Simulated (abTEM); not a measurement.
# Atom columns of Cu₃Pd along [001]: a STEM simulation

Cu₃Pd, cubic, space group Pm3̄m (No. 221); a = 3.729 Å. Multislice simulation (abTEM) with 300 keV electrons focused to a probe of 21 mrad half-angle, through 30 Å of crystal along [001], averaged over 2 snapshots of vibrating atoms. The potential is that of free atoms plus the change by bonding from a PBE density from GPAW (a 450 eV cutoff and 6 × 6 × 6 k-points). The annular bright-field detector collects from 10 to 21 mrad. Symbols in the lower left quarter mark the atom columns.

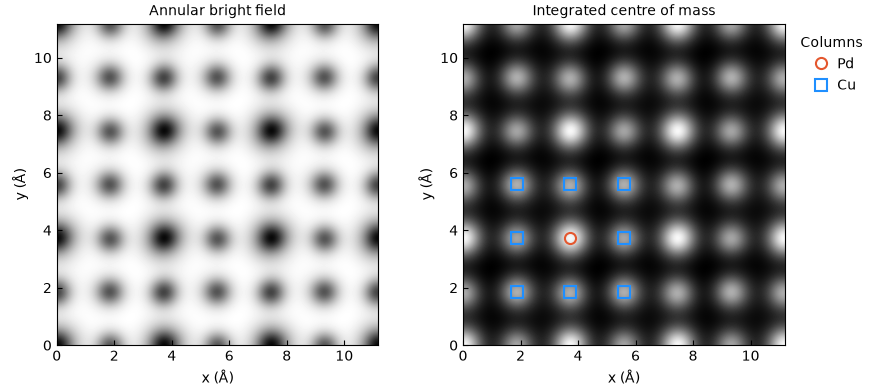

In the annular bright field atoms are dark: the Pd column lies about 38 % under the open gap and Cu about 26 %. The integrated centre-of-mass signal is built from the deflection of the beam and is bright on the atoms; here the Pd column is the brightest and Cu the faintest of the columns.

Whether Cu₃Pd takes this structure at room conditions isn't tested here.

The run (abTEM, STEM image, Cu3Pd) took 31 s on 1 thread of Arm Neoverse N1, shared host.
